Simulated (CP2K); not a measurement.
# C2H6CuN (Cu(C2H4)(NH2)): GFN2-xTB

Aim: the energy difference between two shapes of C2H6CuN (Cu(C2H4)(NH2)) at GFN2-xTB, from 2 runs. 

The results are computed with CP2K 2026.2.

3 further runs of the same task are left out: 3 set aside as unsound or not needed.

## 1. Starting point

C2H6CuN: 10 atoms, total charge 0, spin state singlet. SMILES: `[NH2][Cu]1<-[CH2]=[CH2]->1`. The shape comes from GFN2-xTB, which is rough for such elements, and wasn't checked as a minimum. This is one conformer, not always the lowest.

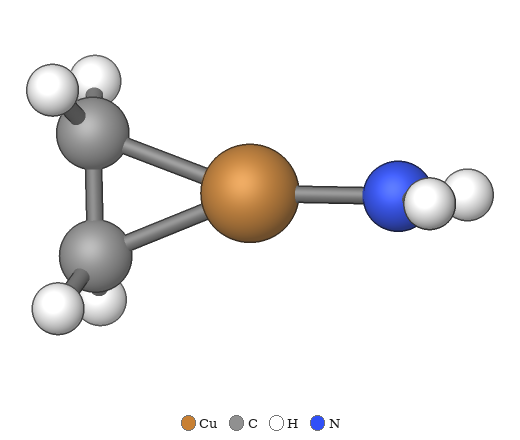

Viewed from a chosen angle; copper orange, carbon grey, hydrogen white, nitrogen blue.

## 2. Energy and gradient at GFN2-xTB

run.inp reads:

```
&GLOBAL
  PROJECT_NAME run
  RUN_TYPE ENERGY_FORCE
  PRINT_LEVEL MEDIUM
&END GLOBAL

&FORCE_EVAL
  METHOD Quickstep
  &DFT
    &QS
      METHOD XTB
      EPS_DEFAULT 1.0E-10
      &XTB
        GFN_TYPE TBLITE
        &TBLITE
          METHOD GFN2
        &END TBLITE
        CHECK_ATOMIC_CHARGES F
      &END XTB
    &END QS
    &POISSON
      PERIODIC NONE
      POISSON_SOLVER ANALYTIC
    &END POISSON
    &SCF
      SCF_GUESS ATOMIC
      EPS_SCF 1.0E-06
      MAX_SCF 150
      ADDED_MOS 2
      &DIAGONALIZATION
        ALGORITHM STANDARD
      &END DIAGONALIZATION
      &MIXING
        METHOD DIRECT_P_MIXING
        ALPHA 0.4
      &END MIXING
      &SMEAR ON
        METHOD FERMI_DIRAC
        ELECTRONIC_TEMPERATURE [K] 300
      &END SMEAR
    &END SCF
    &PRINT
      &MOMENTS
        PERIODIC F
        REFERENCE COM
        MAX_MOMENT 1
      &END MOMENTS
      &MO ON
        ENERGIES T
        OCCUPATION_NUMBERS T
        NDIGITS 6
        &EACH
          QS_SCF 0
        &END EACH
        ADD_LAST NUMERIC
      &END MO
      &HIRSHFELD OFF
      &END HIRSHFELD
    &END PRINT
  &END DFT
  &SUBSYS
    &CELL
      ABC 14 14.6 16.4
      PERIODIC NONE
    &END CELL
    &COORD
      SCALED T
      Cu   0.50001750   0.50252808   0.50813384
      C    0.49646536   0.54778836   0.62028994
      C    0.50357536   0.45286301   0.61875701
      H    0.55869250   0.58906644   0.63379421
      H    0.42862464   0.58005616   0.63357287
      H    0.44135679   0.41093356   0.63059726
      H    0.57137536   0.41990068   0.63078445
      N    0.50018750   0.50132877   0.40225335
      H    0.44213607   0.49561712   0.36620579
      H    0.55855750   0.50304041   0.36627348
    &END COORD
  &END SUBSYS
  &PRINT
    &FORCES ON
    &END FORCES
  &END PRINT
&END FORCE_EVAL
```

On the command line:

```console
$ OMP_NUM_THREADS=1 cp2k.psmp -i run.inp > run.out 2>&1
```

Output:

```text
CP2K| version string:                                       CP2K version 2026.2
[...]
 GLOBAL| Method name                                                        CP2K
[...]
 GLOBAL| Run type                                                   ENERGY_FORCE
[...]
                             - Atoms:                                         10
[...]
                             - Spherical basis functions:                     27
[...]
 Number of electrons:                                                         30
[...]
  *** SCF run converged in    20 steps ***
[...]
  Fermi energy:                                                -0.27884291184362
[...]
 TB_DIPOLE| Moment [Debye]         -0.00016898      -0.02401464       1.95282524
 TB_DIPOLE| Derivative [a.u.]       0.00000000       0.00000000       0.00000000
[...]
 ENERGY| Total FORCE_EVAL ( QS ) energy [hartree]            -14.100891383592437
 FORCES| Atomic forces [hartree/bohr]
 FORCES|   Atom     x               y               z               |f|
 FORCES|      1  4.77800893E-07 -5.15407622E-05  1.99254295E-03   1.99320949E-03
 FORCES|      2 -1.07561704E-04  2.05020132E-04 -1.17978213E-03   1.20228476E-03
 FORCES|      3  1.26965335E-04 -5.98395531E-04 -9.16150344E-04   1.10160286E-03
 FORCES|      4 -1.65735481E-04 -8.27305579E-05 -2.92431544E-05   1.87530682E-04
 FORCES|      5  2.43953139E-04 -3.31111537E-05 -2.66577417E-05   2.47628992E-04
 FORCES|      6  2.93718279E-04  2.55656472E-04  3.96316904E-05   3.91409415E-04
 FORCES|      7 -3.96390534E-04  2.26449777E-04  3.86818803E-06   4.56530305E-04
 FORCES|      8 -9.92834968E-05 -1.49346779E-04  2.93460958E-05   1.81721948E-04
 FORCES|      9  2.72440292E-04  1.01796392E-04  8.71444443E-05   3.03612207E-04
 FORCES|     10 -1.68583630E-04  1.26202012E-04 -6.99997459E-07   2.10589359E-04
 FORCES| Sum    -1.85127521E-17  2.19550940E-16 -6.13184091E-17
 FORCES| Total atomic force                                       2.28703486E-16
[...]
```

Run time: 0.99 s. Hardware: 1 thread of Intel Xeon 6975P-C (Granite Rapids), shared host; peak memory 0.19 GiB.

## 3. The distorted shape

Edit run.inp of step 2 so:

```diff
@@ -1,7 +1 @@
-&GLOBAL
-  PROJECT_NAME run
-  RUN_TYPE ENERGY_FORCE
-  PRINT_LEVEL MEDIUM
-&END GLOBAL
-
 &FORCE_EVAL
@@ -62,3 +56,3 @@
     &CELL
-      ABC 14 14.6 16.4
+      ABC 14.2 14.6 16.5
       PERIODIC NONE
@@ -67,12 +61,12 @@
       SCALED T
-      Cu   0.50001750   0.50252808   0.50813384
-      C    0.49646536   0.54778836   0.62028994
-      C    0.50357536   0.45286301   0.61875701
-      H    0.55869250   0.58906644   0.63379421
-      H    0.42862464   0.58005616   0.63357287
-      H    0.44135679   0.41093356   0.63059726
-      H    0.57137536   0.41990068   0.63078445
-      N    0.50018750   0.50132877   0.40225335
-      H    0.44213607   0.49561712   0.36620579
-      H    0.55855750   0.50304041   0.36627348
+      Cu   0.49596595   0.49972274   0.50211897
+      C    0.49667961   0.54642404   0.62282388
+      C    0.50954637   0.44685774   0.61543788
+      H    0.55973377   0.58780527   0.62951085
+      H    0.42404827   0.58056884   0.63662491
+      H    0.43996201   0.41219473   0.62823206
+      H    0.57595173   0.41432815   0.63173533
+      N    0.50217539   0.49489226   0.40382794
+      H    0.44694067   0.49173884   0.36337509
+      H    0.56386694   0.50191349   0.36338836
     &END COORD
@@ -84 +78,6 @@
 &END FORCE_EVAL
+&GLOBAL
+  PROJECT_NAME run
+  RUN_TYPE ENERGY_FORCE
+  PRINT_LEVEL MEDIUM
+&END GLOBAL
```

On the command line:

```console
$ OMP_NUM_THREADS=1 cp2k.psmp -i run.inp > run.out 2>&1
```

Output:

```text
CP2K| version string:                                       CP2K version 2026.2
[...]
 GLOBAL| Method name                                                        CP2K
[...]
 GLOBAL| Run type                                                   ENERGY_FORCE
[...]
                             - Atoms:                                         10
[...]
                             - Spherical basis functions:                     27
[...]
 Number of electrons:                                                         30
[...]
  *** SCF run converged in    21 steps ***
[...]
  Fermi energy:                                                -0.28583707574298
[...]
 TB_DIPOLE| Moment [Debye]         -0.05806125       0.04368387       1.71947733
 TB_DIPOLE| Derivative [a.u.]       0.00000000       0.00000000       0.00000000
[...]
 ENERGY| Total FORCE_EVAL ( QS ) energy [hartree]            -14.072434247916501
 FORCES| Atomic forces [hartree/bohr]
 FORCES|   Atom     x               y               z               |f|
 FORCES|      1  6.61334983E-03 -1.56757590E-03  7.57016362E-02   7.60061275E-02
 FORCES|      2 -1.26783463E-02 -3.08454958E-02 -2.11538617E-02   3.94926695E-02
 FORCES|      3 -4.47011638E-02  5.02294642E-02  4.50673249E-03   6.73906800E-02
 FORCES|      4 -7.33753559E-03  1.12966412E-03  4.69574880E-03   8.78439675E-03
 FORCES|      5  4.01272230E-02 -2.20017542E-02 -6.58306413E-03   4.62342724E-02
 FORCES|      6  2.93766971E-02 -8.18228112E-04 -2.96933710E-03   2.95377181E-02
 FORCES|      7 -1.00160186E-02  3.89636149E-03 -4.58910442E-03   1.16859805E-02
 FORCES|      8  3.00517898E-02  5.83282033E-03 -9.66481168E-02   1.01380424E-01
 FORCES|      9  7.85301087E-03 -9.81844299E-04  1.07706044E-02   1.33656169E-02
 FORCES|     10 -3.92890063E-02 -4.87341178E-03  3.62687622E-02   5.36917058E-02
 FORCES| Sum     8.32667268E-17  1.07552856E-16  2.77555756E-17
 FORCES| Total atomic force                                       1.38821239E-16
[...]
```

Wall time 1.1 s (1 thread of Intel Xeon 6975P-C (Granite Rapids), shared host); peak memory 0.19 GiB.

## 4. Outcome

At GFN2-xTB:

| quantity | value |
| --- | --- |
| first shape: total energy | -14.10089 Eh |
| first shape: dipole moment (from atomic charges alone) | 1.95 D |
| first shape: HOMO energy | -8.99 eV |
| first shape: LUMO energy | -6.69 eV |
| first shape: HOMO–LUMO gap | 2.30 eV |
| first shape: largest force on an atom | 0.102 eV/Å |
| distorted shape: total energy | -14.07243 Eh |
| distorted shape: dipole moment (from atomic charges alone) | 1.72 D |
| distorted shape: HOMO energy | -9.08 eV |
| distorted shape: LUMO energy | -6.88 eV |
| distorted shape: HOMO–LUMO gap | 2.20 eV |
| distorted shape: largest force on an atom | 5.213 eV/Å |
| energy change with the atoms displaced | 0.774 eV |

**Reading.** With the atoms displaced the energy rises by 0.77 eV (17.9 kcal/mol). The first shape isn't relaxed at this level, so the change isn't measured from a minimum. The dipole (first shape) comes from point charges on the atoms alone, without atomic dipoles, so it is partial. The dipole (distorted shape) comes from point charges on the atoms alone, without atomic dipoles, so it is partial.
